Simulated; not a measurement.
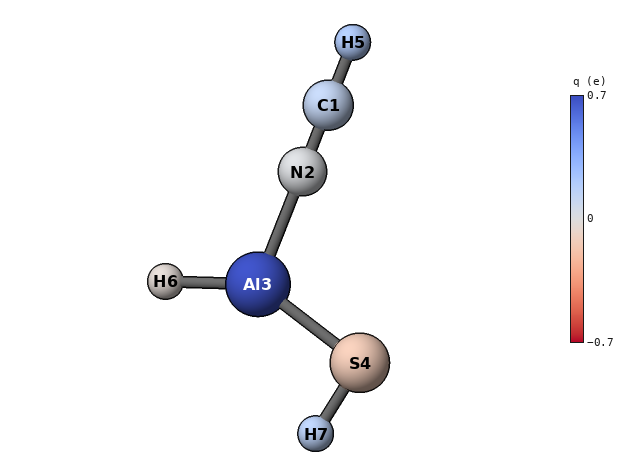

Atoms are coloured by their Mulliken charges. State: charge +1, singlet. The computed structure is the end point of a PBE-D4/def2-SVP optimisation. No frequency run is at hand to confirm it as a minimum. Properties computed with RKS PBE-D4/def2-SVP.

List the Mulliken charges.

```csv
atom,value (e)
C1,0.13
N2,0.01
Al3,0.68
S4,−0.14
H5,0.20
H6,−0.03
H7,0.15
```

Mulliken values depend strongly on the basis set and can even reverse the polarity of a bond.

A run of the calculation behind this (7 atoms in its input) took 14 s on 2 threads of Arm Neoverse V2. The host was shared with other jobs. The program was a development build.
